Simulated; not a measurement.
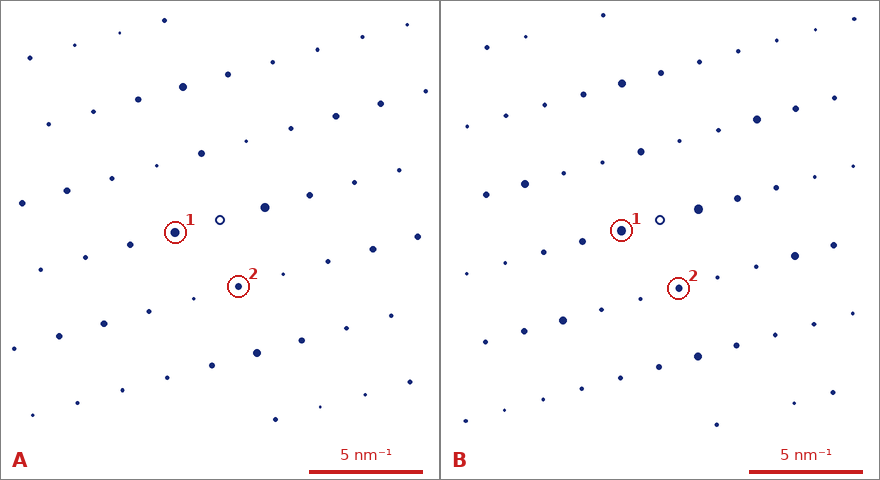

Kinematic electron diffraction patterns (300 kV, B = 0.5 Å², same scale) along [110] of the run's own cell, for the start and the end of one relaxation of PdRuS3 with the program, DFT PBE, scalar-relativistic, plane waves, PAW. k mesh 8×8×8. The start is a generated model structure, and the relaxation ends in the nearest stationary point of its symmetry, not necessarily the ground state. Spot 1 is 0 0 -1 and spot 2 is -1 1 0 in both.

Start structure:

```
CELL_PARAMETERS angstrom
4.62848 0.00000 0.00000
0.00000 4.62848 0.00000
0.00000 0.00000 4.85662
ATOMIC_POSITIONS crystal
Ru 0.50000 0.50000 0.51571
Pd 0.00000 0.00000 0.26196
S 0.50000 0.50000 0.94861
S 0.00000 0.50000 0.36686
S 0.50000 0.00000 0.36686
```

**Which pattern belongs to the start structure, and which to the relaxed one?**

A is the start: its cell gives d(1) = 4.857 Å, d(2) = 3.273 Å and an angle of 90.0°. B is the relaxed structure, with d(1) = 5.625 Å (+15.8 %), d(2) = 3.189 Å (-2.6 %) and 90.0°.

**Name reflections whose intensity changes strongly on relaxation.**

1 -1 -3 goes from 28 to 55 % of the strongest spot.

**What did the relaxation do to the structure and the energy?**

The volume changed by +10.0 % to 22.89 Å³ an atom; with the mean shift removed, the atoms moved by up to 0.27 Å relative to the cell; the space group stayed P4mm (No. 99); the free energy fell by 12 meV an atom. Relaxed cell: a = 4.510 Å, b = 4.510 Å, c = 5.625 Å, α = 90.00°, β = 90.00°, γ = 90.00°.

The PBE cell relaxation behind this (5 atoms in its input) needed 13 min on one thread of Arm Neoverse N1, with a peak memory of 0.51 GiB. Command: `dft run input.yaml --threads 1 --pin off --max-ram 2560MiB --backend cpu --events-out ev --progress --plain --runs-dir out`. The host was shared with other jobs. The program was a development build.
